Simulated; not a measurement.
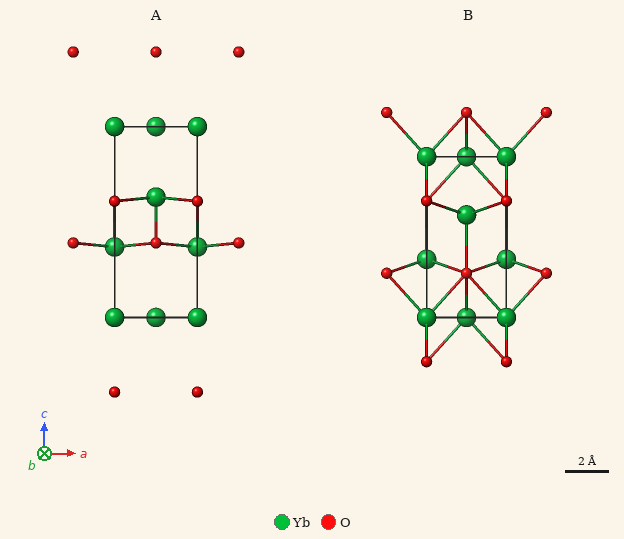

Two geometries of crystalline Yb$_{2}$O (a generated structure, set up in P4/nmm) (coarse preliminary run), drawn at one scale. One is the start of a relaxation, the other its converged end. Style: ball-and-stick. Shown: the cell of the calculation, along the b axis.

These are results of DFT PBE, scalar-relativistic, plane waves, PAW, not measurements. Settings: plane-wave cutoff 420 eV; k-point mesh 4 × 4 × 2; occupations gaussian; smearing width 0.1 eV; collinear spin; cell and atoms relaxed; force threshold 0.04 eV/Å; at most 70 steps.

Q: Which geometry has the lower energy?

A: Structure A is the relaxed one. The largest moves relative to the cell, 1.04 Å, are those of O atoms. Largest moves by element: O 1.04 Å, Yb 0.07 Å. The volume changes by +27.6 %, with a = b 3.754 → 3.893 Å (+3.7 %), c 7.561 → 8.977 Å (+18.7 %). Near-neighbour distances that change, for instance: O–Yb 2.801 → 4.012 Å, O–Yb 2.745 → 2.153 Å, Yb–Yb 3.319 → 3.845 Å, Yb–Yb 3.377 → 3.616 Å. Bonds break, among them: O–Yb (2.80 → 4.01 Å). Among the angles between lasting bonds that change: O–Yb–O 152.2° → 172.0°, Yb–O–Yb 152.2° → 172.0°, O–Yb–O 103.9° → 86.0°. The space group stays P4/nmm (No. 129). Over 10 accepted moves (13 points after the start) the energy falls by 267 meV per atom. The largest force component goes from 0.43 to 0.016 eV/Å. Pressure: 5.23 GPa at the start and 0.03 GPa at the end. The line search rejected the trial step at point 4 of the run. The SCF was repeated twice at an unchanged geometry on a basis and grid sized afresh for the cell, which shifted the energy by 20.3 meV per atom at most. The program noted that the starting moments weren't kept. The run may lie on a higher electronic state than the lowest, so the end point isn't shown to be the ground-state structure. Cost: 6.7 min on 1 thread of Arm Neoverse V2 (shared host), peak memory 0.51 GiB.

Limits of the set-up: the k-point mesh is coarse for a cell with partly filled bands; 4f states are treated without a Hubbard U.
